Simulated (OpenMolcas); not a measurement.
C2H7NSi (SMILES C=NC[SiH3]): the HOMO–LUMO gap, rung by rung

C2H7NSi has 11 atoms, charge 0, and is taken as a singlet. SMILES: `C=NC[SiH3]`. The coordinates come from a PBE0-D4/def2-TZVP relaxation. This is one conformer, not always the lowest.

Each level gives the HOMO–LUMO gap (eV). The values are calculated.

| level | kind | program | value (eV) | CPU time |
| --- | --- | --- | --- | --- |
| PBE/cc-pVDZ | GGA | OpenMolcas | 4.47 | 40 s |
| revPBE/cc-pVDZ | GGA | OpenMolcas | 4.52 | 42 s |
| M06-L/cc-pVDZ | meta-GGA | OpenMolcas | 5.04 | 56 s |
| TPSS/cc-pVDZ | meta-GGA | OpenMolcas | 4.80 | 56 s |
| r2SCAN/cc-pVDZ | meta-GGA | OpenMolcas | 4.99 | 54 s |
| B3LYP/cc-pVDZ | global hybrid | OpenMolcas | 6.63 | 39 s |
| M06-2X/cc-pVDZ | hybrid meta-GGA | OpenMolcas | 9.59 | 51 s |
| B2PLYP/cc-pVDZ | double hybrid | OpenMolcas | 10.15 | 28 s |

The values span 4.47 to 10.15 eV. Orbital gaps aren't excitation energies, and those of double hybrids come from the SCF part alone; they tend to grow with the share of exact exchange. CPU times are rough (shared hosts).

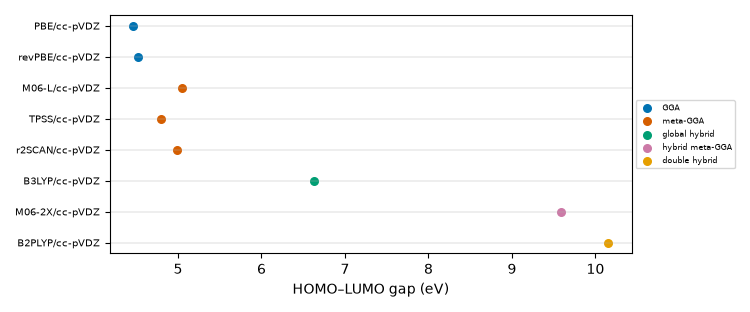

The values of the table, level by level.

Hardware used for the timed runs behind this: one thread of Intel Xeon 6975P-C (Granite Rapids). The machines were shared with other jobs.
